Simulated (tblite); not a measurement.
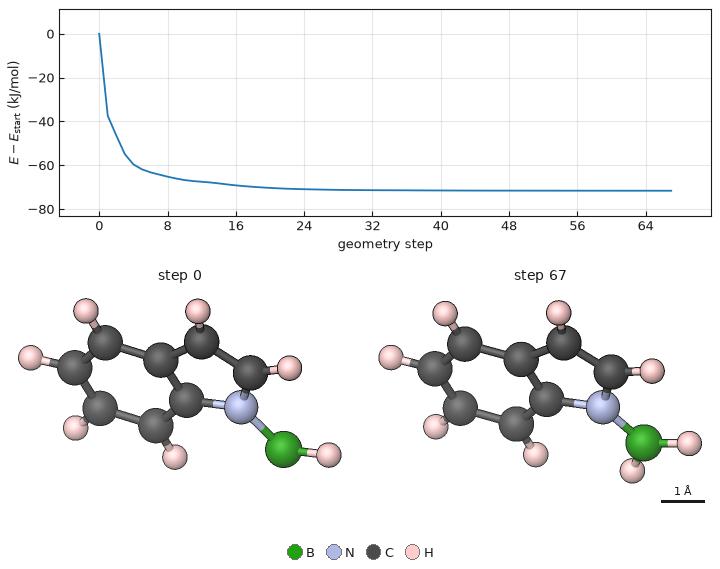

First and last geometry of a relaxation of C₈H₈BN, with the history of the run. Style: ball-and-stick. Shown from a free direction.

Computed with GFN2-xTB geometry optimisation, gas phase in tblite 0.8.0. 

**Read the history and describe the run.**

It converged. The atom that moves furthest after the best rigid fit is an H atom (0.53 Å). Largest moves by element: H 0.53 Å, B 0.16 Å, C 0.07 Å, N 0.07 Å. Among the contacts that change: B–N 1.552 → 1.404 Å, C–N 1.341 → 1.391 Å, C–C 1.393 → 1.350 Å, C–C 1.399 → 1.434 Å. Bond angles that change, for instance: N–C–H 127.6° → 119.3°, C–C–H 122.9° → 129.1°, H–B–H 115.9° → 121.8°. After 67 geometry steps the energy has fallen by 71.6 kJ/mol.

The GFN2-xTB geometry optimisation behind this (18 atoms in its input) took 0.36 s of wall time on one thread of Arm Neoverse V2, with a peak memory of 0.18 GiB. The host was shared with other jobs.
